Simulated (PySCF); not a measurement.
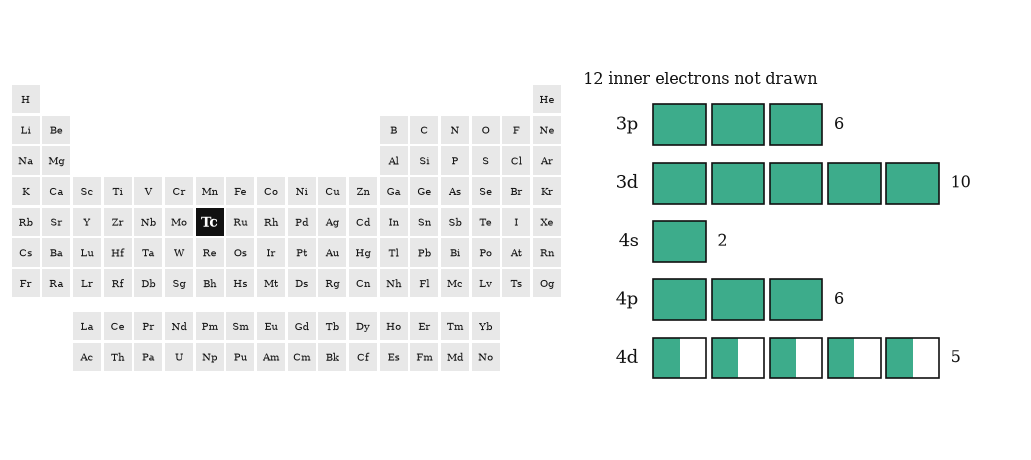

Left, the place of technetium in the periodic table; right, the outer shells of the nominal configuration: a box for each of the 2l + 1 orbitals, shaded by the share of the shell that is filled, with the electron count at the right.

**Atomic calculation, with input and output: Tc²⁺**

Tc²⁺, configuration 1s2 2s2 2p6 3s2 3p6 3d10 4s2 4p6 4d5, multiplicity 6. Computed at this level: unrestricted PBE0, jorge-DZP-DKH, non-relativistic, point nucleus (PySCF).

Outcome:

- outcome: converged
- total energy: −4178.1485 hartree
- kinetic energy: 4145.5202 hartree
- ⟨S²⟩: 8.751
- SCF iterations: 5
- hardware: 1 thread of Arm Neoverse N1, 77 GiB of memory available, shared host
- wall time: 1.3 s

What is odd here:

The input is odd on purpose: basis contracted for another Hamiltonian. The program ran to the end. Its numbers are those of this setting; this run alone doesn't show how far the oddity moves them. Relativity is left out, which matters for an atom this heavy.

The input:
```python
from pyscf import gto, scf, dft, mp, cc
import basis_set_exchange as bse
mol = gto.M(atom="Tc 0 0 0", charge=2, spin=5, symmetry="D2h",
            basis=gto.basis.parse(bse.get_basis("jorge-DZP-DKH", elements=["Tc"], fmt="nwchem", header=False)))
mf = dft.UKS(mol, xc="PBE0")
mf.irrep_nelec = {'Ag': (8, 6), 'B1g': (2, 1), 'B2g': (2, 1), 'B3g': (2, 1), 'B1u': (3, 3), 'B2u': (3, 3), 'B3u': (3, 3)}
mf.kernel()
```

The script is an equivalent of what the driver set up; the driver started from orbitals of its own, so the log can be shorter than this script's would be, and it computed the properties (radii, ⟨L²⟩, response) afterwards. It held the occupations shell by shell, which the script's counts by irreducible representation don't always enforce.

Launched within a batch (the task file carries these settings):
```bash
OMP_NUM_THREADS=1 python <driver script> TASK.json OUT
```

The program's output (extracts):
```
damping factor = 0
level_shift factor = 0
DIIS = <class 'pyscf.scf.diis.CDIIS'>
diis_start_cycle = 1
diis_space = 10
diis_damp = 0
SCF conv_tol = 1e-09
SCF conv_tol_grad = None
number electrons alpha = 23  beta = 18
XC functionals = PBE0
    C. Adamo and V. Barone.,  J. Chem. Phys. 110, 6158 (1999)
    M. Ernzerhof and G. E. Scuseria.,  J. Chem. Phys. 110, 5029 (1999)
cycle= 1 E= -4178.14851269972  delta_E= -0.0046  |g|= 0.0107  |ddm|= 0.0851
cycle= 2 E= -4178.1485352994  delta_E= -2.26e-05  |g|= 0.00224  |ddm|= 0.0122
cycle= 3 E= -4178.14853696924  delta_E= -1.67e-06  |g|= 0.000426  |ddm|= 0.00294
cycle= 4 E= -4178.14853700569  delta_E= -3.64e-08  |g|= 1.17e-05  |ddm|= 0.000368
cycle= 5 E= -4178.14853700573  delta_E= -4.09e-11  |g|= 4.53e-07  |ddm|= 1.61e-05
converged SCF energy = -4178.14853700573  <S^2> = 8.7511445  2S+1 = 6.0003815
```

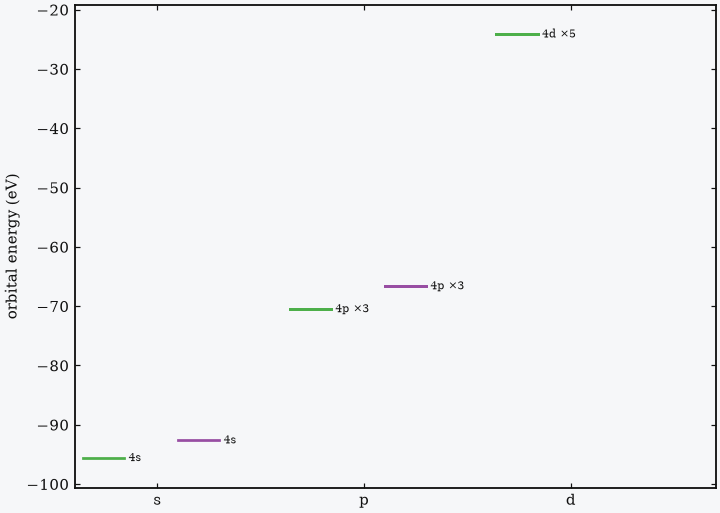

Orbital energies of the mean field, from the top down to −95.6 eV, by angular momentum, α spin at the left of each column and β at the right; ×n counts the orbitals under one label. The highest filled orbital is 4d α at −24.2 eV, the lowest empty one s α at −18.2 eV.

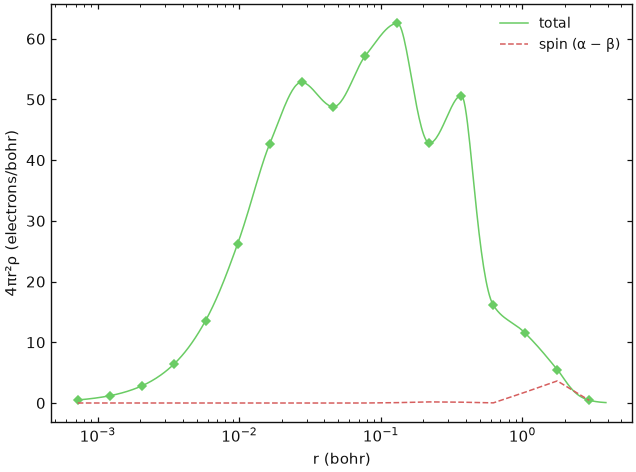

Spherically averaged radial density 4πr²ρ of the mean field and its spin part; markers are the stored points, which are sparse, and the line is a monotone interpolation between them. The largest stored value is 62.5 electrons/bohr at r = 0.13 bohr. Root-mean-square radii of the shells: 3d 0.433, 3p 0.454, 3s 0.456, 4s 1.13, 4p 1.23, 4d 1.90 bohr.
